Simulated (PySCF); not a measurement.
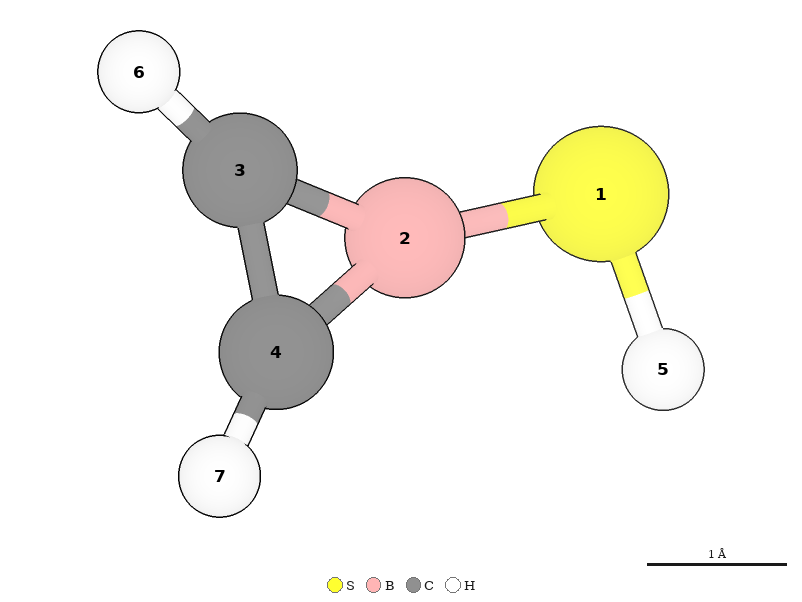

Orthographic view with a scale bar. The computed structure is the end point of a PBE0-D4/def2-TZVP optimisation. No frequency run is at hand to confirm it as a minimum.

Reconstruct the coordinates (Å) as seen: x to the right, y up, z towards the viewer, origin at the mean of the atomic positions.

```xyz
7
C2H3BS
S    1.71   0.53  -1.27
B    0.30   0.21  -0.24
C   -0.89   0.70   0.47
C   -0.63  -0.61   0.55
H    2.16  -0.74  -1.33
H   -1.62   1.41   0.84
H   -1.04  -1.51   1.00
```

Time and hardware: the PBE0-D4/def2-TZVP run behind this (7 atoms in its input) needed 61 s on 2 threads of Arm Neoverse V1. The host was shared with other jobs.
